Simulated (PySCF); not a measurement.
# C₅H₉FN₂Si, a solvent cluster: NMR shifts and interaction energy

Wanted: the NMR shifts and interaction energy for `N#C[SiH2]CCF` with `CC#N`.

Computed with PySCF 2.14.0; each step states its level. No surroundings beyond the atoms listed, unless a continuum is named. Atoms count from 0, parts from 1.

## (1) Starting point

18 atoms, charge 0, multiplicity 1; geometry: GFN1-xTB, MD frame. Parts: 1 = atoms 0–11, `N#C[SiH2]CCF`, charge 0; 2 = atoms 12–17, `CC#N`, charge 0.

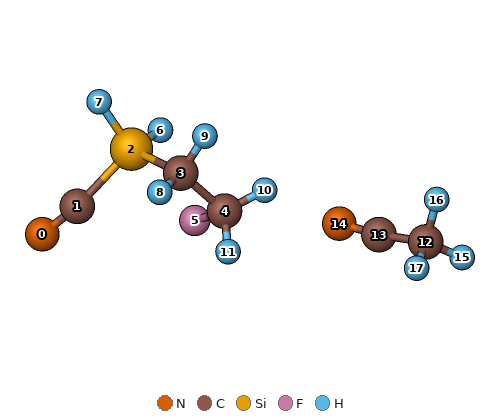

The starting geometry (nitrogen orange, carbon brown, silicon amber, fluorine pink, hydrogen blue), atoms numbered.

## (2) Nuclear shieldings: 500 fs

The job: settings as JSON, then the geometry in Å.

```
{"job": {"kind": "nmr", "xc": "PBE0", "basis": "pcSseg-1", "pop": false}, "charge": 0, "multiplicity": 1, "parts": [{"atoms": "0-11", "charge": 0, "multiplicity": 1}, {"atoms": "12-17", "charge": 0, "multiplicity": 1}]}
N      5.212984    -0.828402    -0.989565
C      4.370491    -0.207396    -0.505718
Si     3.282355     0.717543     0.714361
C      1.548330     1.088793    -0.118858
C      0.809405    -0.250865     0.117060
F      1.906092    -1.083452     0.422859
H      3.203477     0.133825     1.970524
H      3.909936     1.998451     0.874236
H      1.575942     1.440719    -1.135594
H      1.013478     1.834336     0.484459
H      0.126888    -0.241046     0.956700
H      0.386101    -0.595382    -0.816854
C     -4.968434     0.633968    -0.634928
C     -3.605405     0.399090    -0.429082
N     -2.482550     0.358746    -0.247360
H     -5.570943    -0.149474    -0.235299
H     -5.238572     1.579605    -0.109541
H     -5.208802     0.799680    -1.641346
```

Level: GIAO PBE0/pcSseg-1 NMR shielding, non-relativistic, gas phase.

Run with:

```sh
$ OMP_NUM_THREADS=1 python cluster_run.py task.json out
```

The driver reads the jobs from task.json and runs them one after another.

What it wrote:

```text
coarse grid: 15848 points
cycle   1  E = -693.9371322291  dE =  8.439e-01  |g| = 6.591e-01  |ddm| = 3.734e+00
cycle   2  E = -693.7329133695  dE =  2.042e-01  |g| = 1.194e+00  |ddm| = 1.271e+00
cycle   3  E = -694.0229280162  dE = -2.900e-01  |g| = 2.202e-01  |ddm| = 8.335e-01
cycle   4  E = -694.0324034768  dE = -9.475e-03  |g| = 6.694e-02  |ddm| = 1.549e-01
cycle   5  E = -694.0331474410  dE = -7.440e-04  |g| = 2.463e-02  |ddm| = 4.737e-02
cycle   6  E = -694.0332481326  dE = -1.007e-04  |g| = 1.092e-02  |ddm| = 1.888e-02
cycle   7  E = -694.0332723681  dE = -2.424e-05  |g| = 2.496e-03  |ddm| = 7.283e-03
cycle   8  E = -694.0332735402  dE = -1.172e-06  |g| = 6.015e-04  |ddm| = 1.943e-03
final grid: 149904 points
cycle   9  E = -694.0916981741  dE = -3.740e-05  |g| = 8.565e-03  |ddm| = 2.418e-02
cycle  10  E = -694.0916904632  dE =  7.711e-06  |g| = 1.092e-02  |ddm| = 1.334e-02
cycle  11  E = -694.0917145315  dE = -2.407e-05  |g| = 1.665e-03  |ddm| = 7.158e-03
cycle  12  E = -694.0917149886  dE = -4.571e-07  |g| = 6.161e-04  |ddm| = 1.262e-03
cycle  13  E = -694.0917150605  dE = -7.191e-08  |g| = 2.238e-04  |ddm| = 4.322e-04
cycle  14  E = -694.0917150699  dE = -9.396e-09  |g| = 4.335e-05  |ddm| = 1.382e-04
cycle  15  E = -694.0917150702  dE = -3.067e-10  |g| = 2.248e-05  |ddm| = 4.341e-05
converged SCF energy = -694.0917150702

GIAO shielding tensors (ppm)
atom      isotropic    diamagn.    paramagn.     s11        s22        s33       span
  0 N     -100.645     336.640    -437.285   -321.673   -280.147    299.884    621.557
  1 C       59.139     257.047    -197.909    -60.304    -50.907    288.628    348.932
  2 Si     436.355     877.109    -440.754    393.394    440.435    475.235     81.841
  3 C      159.525     254.209     -94.684    115.551    172.521    190.504     74.954
  4 C      100.134     248.620    -148.486     60.379     73.955    166.069    105.690
  5 F      326.878     476.850    -149.972    222.726    299.796    458.112    235.386
  6 H       28.014      28.805      -0.792     24.687     26.600     32.755      8.068
  7 H       28.013      25.915       2.098     24.396     26.329     33.315      8.919
  8 H       29.580      31.782      -2.202     26.315     28.101     34.324      8.009
  9 H       29.715      31.634      -1.919     25.553     28.454     35.138      9.585
 10 H       27.030      32.593      -5.563     22.369     25.752     32.968     10.599
 11 H       26.671      32.962      -6.291     22.695     25.698     31.618      8.923
 12 C      191.516     250.585     -59.069    183.877    185.359    205.312     21.435
 13 C       66.439     268.286    -201.847    -47.899    -46.777    293.991    341.890
 14 N      -23.320     345.587    -368.907   -193.396   -188.439    311.876    505.271
 15 H       30.660      27.164       3.496     25.663     28.262     38.056     12.393
 16 H       29.103      26.479       2.623     24.133     27.357     35.819     11.686
 17 H       30.973      28.409       2.564     26.096     28.723     38.100     12.004

== part 1 alone, relaxed ==
coarse grid: 10752 points
cycle   1  E = -561.4293369209  dE =  4.782e-01  |g| = 5.334e-01  |ddm| = 3.036e+00
cycle   2  E = -561.3229824051  dE =  1.064e-01  |g| = 9.084e-01  |ddm| = 8.833e-01
cycle   3  E = -561.4788728216  dE = -1.559e-01  |g| = 2.020e-01  |ddm| = 5.735e-01
cycle   4  E = -561.4868760750  dE = -8.003e-03  |g| = 6.037e-02  |ddm| = 1.343e-01
cycle   5  E = -561.4875404970  dE = -6.644e-04  |g| = 1.493e-02  |ddm| = 3.894e-02
cycle   6  E = -561.4875811484  dE = -4.065e-05  |g| = 3.477e-03  |ddm| = 1.269e-02
cycle   7  E = -561.4875838455  dE = -2.697e-06  |g| = 8.457e-04  |ddm| = 3.225e-03
final grid: 100384 points
cycle   8  E = -561.5291710933  dE = -2.554e-05  |g| = 7.129e-03  |ddm| = 1.838e-02
cycle   9  E = -561.5291629583  dE =  8.135e-06  |g| = 9.762e-03  |ddm| = 1.127e-02
cycle  10  E = -561.5291823286  dE = -1.937e-05  |g| = 1.434e-03  |ddm| = 6.276e-03
cycle  11  E = -561.5291826615  dE = -3.329e-07  |g| = 6.390e-04  |ddm| = 1.170e-03
cycle  12  E = -561.5291827428  dE = -8.128e-08  |g| = 1.855e-04  |ddm| = 4.021e-04
cycle  13  E = -561.5291827489  dE = -6.155e-09  |g| = 2.952e-05  |ddm| = 1.223e-04
cycle  14  E = -561.5291827491  dE = -1.802e-10  |g| = 8.181e-06  |ddm| = 2.989e-05
converged SCF energy = -561.5291827491

GIAO shielding tensors (ppm)
atom      isotropic    diamagn.    paramagn.     s11        s22        s33       span
  0 N     -101.360     337.266    -438.626   -315.313   -283.422    294.655    609.968
  1 C       58.752     262.101    -203.349    -59.648    -53.031    288.937    348.585
  2 Si     441.059     877.443    -436.384    396.240    451.051    475.886     79.647
  3 C      163.794     255.164     -91.369    127.312    172.857    191.214     63.902
  4 C      102.136     244.425    -142.289     62.631     77.745    166.031    103.399
  5 F      337.512     478.486    -140.973    225.341    311.204    475.992    250.652
  6 H       27.352      28.052      -0.701     24.157     25.478     32.419      8.262
  7 H       27.633      27.561       0.072     24.098     25.931     32.868      8.770
  8 H       29.369      31.047      -1.678     26.186     26.940     34.980      8.794
  9 H       29.544      30.380      -0.836     25.502     27.509     35.622     10.119
 10 H       26.609      28.662      -2.053     22.229     26.180     31.417      9.188
 11 H       26.559      29.321      -2.762     22.553     26.010     31.115      8.562

== part 2 alone, relaxed ==
coarse grid: 5096 points
cycle   1  E = -132.5193590476  dE =  2.553e-01  |g| = 4.012e-01  |ddm| = 2.131e+00
cycle   2  E = -132.3874381798  dE =  1.319e-01  |g| = 8.795e-01  |ddm| = 1.001e+00
cycle   3  E = -132.5595907853  dE = -1.722e-01  |g| = 6.996e-02  |ddm| = 6.445e-01
cycle   4  E = -132.5607050454  dE = -1.114e-03  |g| = 2.320e-02  |ddm| = 6.465e-02
cycle   5  E = -132.5608300525  dE = -1.250e-04  |g| = 3.796e-03  |ddm| = 1.825e-02
cycle   6  E = -132.5608333978  dE = -3.345e-06  |g| = 7.516e-04  |ddm| = 3.168e-03
final grid: 49528 points
cycle   7  E = -132.5771731280  dE = -1.143e-05  |g| = 4.609e-03  |ddm| = 1.354e-02
cycle   8  E = -132.5771734543  dE = -3.263e-07  |g| = 4.514e-03  |ddm| = 6.316e-03
cycle   9  E = -132.5771783398  dE = -4.886e-06  |g| = 5.213e-04  |ddm| = 2.912e-03
cycle  10  E = -132.5771783917  dE = -5.183e-08  |g| = 2.087e-04  |ddm| = 4.607e-04
cycle  11  E = -132.5771784004  dE = -8.707e-09  |g| = 4.255e-05  |ddm| = 1.352e-04
cycle  12  E = -132.5771784008  dE = -4.300e-10  |g| = 3.759e-06  |ddm| = 2.960e-05
converged SCF energy = -132.5771784008

GIAO shielding tensors (ppm)
atom      isotropic    diamagn.    paramagn.     s11        s22        s33       span
  0 C      184.752     249.527     -64.776    177.666    177.677    198.912     21.246
  1 C       66.257     260.716    -194.459    -46.407    -46.405    291.582    337.988
  2 N      -34.861     339.472    -374.333   -208.417   -208.398    312.232    520.649
  3 H       29.756      28.298       1.458     25.225     27.676     36.367     11.142
  4 H       29.755      28.297       1.458     25.225     27.675     36.366     11.141
  5 H       29.755      28.297       1.459     25.225     27.675     36.367     11.142
```

Run time: 66 s. Hardware: 1 thread of Arm Neoverse N1, shared host; peak memory 0.92 GiB.

No reference compound was run at this level, so shieldings alone are listed. Each atom is listed at this fixed geometry, with no averaging over motion; a spectrum would average atoms that exchange fast.

| atoms | environment | σ (ppm) |
| --- | --- | --- |
| C1 | carbon bonded to N, Si | 59.1 |
| C13 | carbon bonded to C, N | 66.4 |
| C4 | carbon bonded to C, F, 2 H | 100.1 |
| C3 | carbon bonded to C, Si, 2 H | 159.5 |
| C12 | carbon bonded to C, 3 H | 191.5 |
| H11 | hydrogen on a carbon bonded to C, F | 26.67 |
| H10 | hydrogen on a carbon bonded to C, F | 27.03 |
| H7 | hydrogen on a silicon bonded to 2 C | 28.01 |
| H6 | hydrogen on a silicon bonded to 2 C | 28.01 |
| H16 | hydrogen on a carbon bonded to C | 29.10 |
| H8 | hydrogen on a carbon bonded to C, Si | 29.58 |
| H9 | hydrogen on a carbon bonded to C, Si | 29.72 |
| H15 | hydrogen on a carbon bonded to C | 30.66 |
| H17 | hydrogen on a carbon bonded to C | 30.97 |
| N0 | nitrogen bonded to C | -100.6 |
| N14 | nitrogen bonded to C | -23.3 |
| Si2 | silicon bonded to 2 C, 2 H | 436.4 |
| F5 | fluorine bonded to C | 326.9 |

## (3) Counterpoise and decomposition: M06-2X-D3(0)/def2-SVP, 500 fs

Settings changed since step 2:

```diff
@@ -1,2 +1,2 @@
-{"job": {"kind": "nmr", "xc": "PBE0", "basis": "pcSseg-1", "pop": false}, "charge": 0, "multiplicity": 1, "parts": [{"atoms": "0-11", "charge": 0, "multiplicity": 1}, {"atoms": "12-17", "charge": 0, "multiplicity": 1}]}
+{"job": {"kind": "inter", "xc": "M06-2X", "basis": "def2-SVP", "disp": "d3zero"}, "charge": 0, "multiplicity": 1, "parts": [{"atoms": "0-11", "charge": 0, "multiplicity": 1}, {"atoms": "12-17", "charge": 0, "multiplicity": 1}]}
 N      5.212984    -0.828402    -0.989565
```

With the program's defaults for keys left out, this is: M06-2X-D3(0)/def2-SVP interaction energy, counterpoise and uncorrected, gas phase.

What it wrote:

```text
part 1, own basis, geometry of the cluster
coarse grid: 47208 points
cycle   1  E = -561.4741175786  dE =  6.100e-01  |g| = 5.533e-01  |ddm| = 3.438e+00
cycle   2  E = -561.4248361937  dE =  4.928e-02  |g| = 7.762e-01  |ddm| = 9.166e-01
cycle   3  E = -561.5444650490  dE = -1.196e-01  |g| = 1.278e-01  |ddm| = 5.350e-01
cycle   4  E = -561.5473602374  dE = -2.895e-03  |g| = 6.129e-02  |ddm| = 1.184e-01
cycle   5  E = -561.5481210307  dE = -7.608e-04  |g| = 9.040e-03  |ddm| = 4.668e-02
cycle   6  E = -561.5481386675  dE = -1.764e-05  |g| = 2.878e-03  |ddm| = 1.197e-02
cycle   7  E = -561.5481407792  dE = -2.112e-06  |g| = 6.396e-04  |ddm| = 3.285e-03
final grid: 100384 points
cycle   8  E = -561.5481091063  dE = -4.280e-06  |g| = 9.866e-04  |ddm| = 8.247e-03
cycle   9  E = -561.5481091658  dE = -5.948e-08  |g| = 1.003e-03  |ddm| = 1.804e-03
cycle  10  E = -561.5481093525  dE = -1.867e-07  |g| = 3.042e-04  |ddm| = 7.981e-04
cycle  11  E = -561.5481093707  dE = -1.822e-08  |g| = 1.331e-04  |ddm| = 2.790e-04
cycle  12  E = -561.5481093746  dE = -3.848e-09  |g| = 2.728e-05  |ddm| = 1.178e-04
cycle  13  E = -561.5481093747  dE = -1.648e-10  |g| = 5.729e-06  |ddm| = 2.820e-05
converged SCF energy = -561.5481093747

part 2, own basis, geometry of the cluster
coarse grid: 22896 points
cycle   1  E = -132.5350402405  dE =  4.440e-01  |g| = 4.141e-01  |ddm| = 2.582e+00
cycle   2  E = -132.4648859450  dE =  7.015e-02  |g| = 7.385e-01  |ddm| = 8.823e-01
cycle   3  E = -132.5836859138  dE = -1.188e-01  |g| = 3.102e-02  |ddm| = 5.109e-01
cycle   4  E = -132.5839050453  dE = -2.191e-04  |g| = 1.549e-02  |ddm| = 6.571e-02
cycle   5  E = -132.5839664544  dE = -6.141e-05  |g| = 2.331e-03  |ddm| = 1.787e-02
cycle   6  E = -132.5839678607  dE = -1.406e-06  |g| = 7.919e-04  |ddm| = 3.849e-03
final grid: 49528 points
cycle   7  E = -132.5836847525  dE = -1.264e-06  |g| = 1.175e-03  |ddm| = 4.605e-03
cycle   8  E = -132.5836843128  dE =  4.397e-07  |g| = 1.905e-03  |ddm| = 2.082e-03
cycle   9  E = -132.5836850708  dE = -7.580e-07  |g| = 1.456e-04  |ddm| = 1.264e-03
cycle  10  E = -132.5836850761  dE = -5.262e-09  |g| = 3.699e-05  |ddm| = 1.537e-04
cycle  11  E = -132.5836850765  dE = -3.999e-10  |g| = 6.614e-06  |ddm| = 4.684e-05
converged SCF energy = -132.5836850765

part 1, own basis, relaxed alone
coarse grid: 47208 points
cycle   1  E = -561.4883352449  dE =  5.984e-01  |g| = 5.535e-01  |ddm| = 3.433e+00
cycle   2  E = -561.4368177163  dE =  5.152e-02  |g| = 7.837e-01  |ddm| = 9.231e-01
cycle   3  E = -561.5584828167  dE = -1.217e-01  |g| = 1.289e-01  |ddm| = 5.402e-01
cycle   4  E = -561.5614178729  dE = -2.935e-03  |g| = 6.187e-02  |ddm| = 1.189e-01
cycle   5  E = -561.5621838914  dE = -7.660e-04  |g| = 9.462e-03  |ddm| = 4.686e-02
cycle   6  E = -561.5622034867  dE = -1.960e-05  |g| = 2.776e-03  |ddm| = 1.269e-02
cycle   7  E = -561.5622054712  dE = -1.985e-06  |g| = 6.270e-04  |ddm| = 3.205e-03
final grid: 100384 points
cycle   8  E = -561.5617117432  dE = -3.339e-06  |g| = 1.074e-03  |ddm| = 7.762e-03
cycle   9  E = -561.5617115305  dE =  2.127e-07  |g| = 1.560e-03  |ddm| = 2.069e-03
cycle  10  E = -561.5617120439  dE = -5.135e-07  |g| = 2.654e-04  |ddm| = 1.063e-03
cycle  11  E = -561.5617120593  dE = -1.539e-08  |g| = 8.432e-05  |ddm| = 2.661e-04
cycle  12  E = -561.5617120613  dE = -1.948e-09  |g| = 1.452e-05  |ddm| = 1.107e-04
cycle  13  E = -561.5617120613  dE = -5.389e-11  |g| = 4.784e-06  |ddm| = 2.043e-05
converged SCF energy = -561.5617120613

part 2, own basis, relaxed alone
coarse grid: 22896 points
cycle   1  E = -132.5395579704  dE =  3.251e-01  |g| = 4.240e-01  |ddm| = 2.536e+00
cycle   2  E = -132.4586889023  dE =  8.087e-02  |g| = 7.761e-01  |ddm| = 8.897e-01
cycle   3  E = -132.5905753475  dE = -1.319e-01  |g| = 2.952e-02  |ddm| = 5.270e-01
cycle   4  E = -132.5908004414  dE = -2.251e-04  |g| = 1.123e-02  |ddm| = 6.512e-02
cycle   5  E = -132.5908337265  dE = -3.329e-05  |g| = 2.488e-03  |ddm| = 1.414e-02
cycle   6  E = -132.5908353332  dE = -1.607e-06  |g| = 7.148e-04  |ddm| = 3.801e-03
final grid: 49528 points
cycle   7  E = -132.5906020039  dE = -1.143e-06  |g| = 1.197e-03  |ddm| = 5.260e-03
cycle   8  E = -132.5906015444  dE =  4.595e-07  |g| = 1.947e-03  |ddm| = 2.249e-03
cycle   9  E = -132.5906023346  dE = -7.903e-07  |g| = 1.666e-04  |ddm| = 1.281e-03
cycle  10  E = -132.5906023415  dE = -6.814e-09  |g| = 3.563e-05  |ddm| = 1.688e-04
cycle  11  E = -132.5906023418  dE = -3.317e-10  |g| = 8.772e-06  |ddm| = 5.541e-05
converged SCF energy = -132.5906023418

cluster
final grid: 149904 points
cycle   1  E = -694.1373688159  dE = -1.595e-03  |g| = 1.971e-02  |ddm| = 2.163e-01
cycle   2  E = -694.1373224987  dE =  4.632e-05  |g| = 2.765e-02  |ddm| = 4.528e-02
cycle   3  E = -694.1374803190  dE = -1.578e-04  |g| = 4.039e-03  |ddm| = 1.931e-02
cycle   4  E = -694.1374836837  dE = -3.365e-06  |g| = 1.925e-03  |ddm| = 5.452e-03
cycle   5  E = -694.1374844316  dE = -7.479e-07  |g| = 3.839e-04  |ddm| = 2.057e-03
cycle   6  E = -694.1374844601  dE = -2.851e-08  |g| = 1.173e-04  |ddm| = 4.376e-04
cycle   7  E = -694.1374844623  dE = -2.218e-09  |g| = 6.364e-05  |ddm| = 1.201e-04
cycle   8  E = -694.1374844632  dE = -8.906e-10  |g| = 1.291e-05  |ddm| = 5.283e-05
converged SCF energy = -694.1374844632

part 1 in the basis of the cluster
final grid: 149904 points
cycle   1  E = -561.5481555827  dE = -4.591e-05  |g| = 5.928e-04  |ddm| = 3.061e-02
cycle   2  E = -561.5481558068  dE = -2.241e-07  |g| = 8.558e-05  |ddm| = 2.356e-03
cycle   3  E = -561.5481558087  dE = -1.968e-09  |g| = 8.118e-05  |ddm| = 2.841e-04
cycle   4  E = -561.5481558100  dE = -1.268e-09  |g| = 2.231e-05  |ddm| = 6.839e-05
cycle   5  E = -561.5481558101  dE = -1.064e-10  |g| = 5.282e-06  |ddm| = 1.731e-05
converged SCF energy = -561.5481558101

part 2 in the basis of the cluster
final grid: 149904 points
cycle   1  E = -132.5847733369  dE = -1.088e-03  |g| = 6.145e-03  |ddm| = 1.808e-01
cycle   2  E = -132.5847960033  dE = -2.267e-05  |g| = 4.605e-03  |ddm| = 2.377e-02
cycle   3  E = -132.5847988937  dE = -2.890e-06  |g| = 3.084e-03  |ddm| = 5.746e-03
cycle   4  E = -132.5848010167  dE = -2.123e-06  |g| = 3.275e-04  |ddm| = 2.659e-03
cycle   5  E = -132.5848010458  dE = -2.911e-08  |g| = 2.089e-05  |ddm| = 3.747e-04
cycle   6  E = -132.5848010460  dE = -1.567e-10  |g| = 2.856e-06  |ddm| = 7.285e-05
converged SCF energy = -132.5848010460

Interaction energy (kcal/mol)
  counterpoise       -2.982
  uncorrected        -3.711
  dispersion part    -0.141
  deformation        12.877
  binding             9.895

Decomposition of the uncorrected value (kcal/mol)
  electrostatic      -2.589
  Pauli               0.092
  orbital            -1.073
  dispersion         -0.141

Charge of each part in the cluster: -0.002 0.002
```

Wall time 77 s (1 thread of Arm Neoverse N1, shared host); peak memory 0.64 GiB.

Contacts at this geometry (a selection, picked against the atoms' radii; other short pairs can be missing):

| atoms | distance (Å) | kind (by distance and angle) | angle (°) |
| --- | --- | --- | --- |
| C4···N14 | 3.37 | at van der Waals distance | – |

The decomposition goes in steps from the parts' own densities: electrostatics between them unchanged, then the rise on making their orbitals orthogonal (called Pauli here; it holds the exchange-correlation between the parts too, so it can be small or negative at long range), then orbital relaxation, then the dispersion term. Charges of the parts share the cluster's density out in proportion to the parts' own densities.

The SCF energies in the log hold no dispersion term; the tabulated energies do.

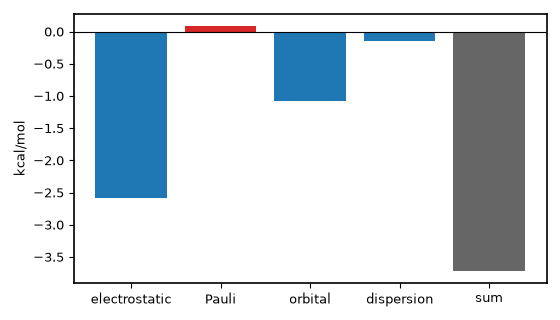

The terms of the uncorrected interaction energy.

The parts:

| part | SMILES | deformation (kcal/mol) | HOMO alone (eV) | charge in the cluster (e) |
| --- | --- | --- | --- | --- |
| 1 | N#C[SiH2]CCF | 8.54 | -10.32 | -0.002 |
| 2 | CC#N | 4.34 | -10.78 | 0.002 |

(Part 1 of 4 ends here.)
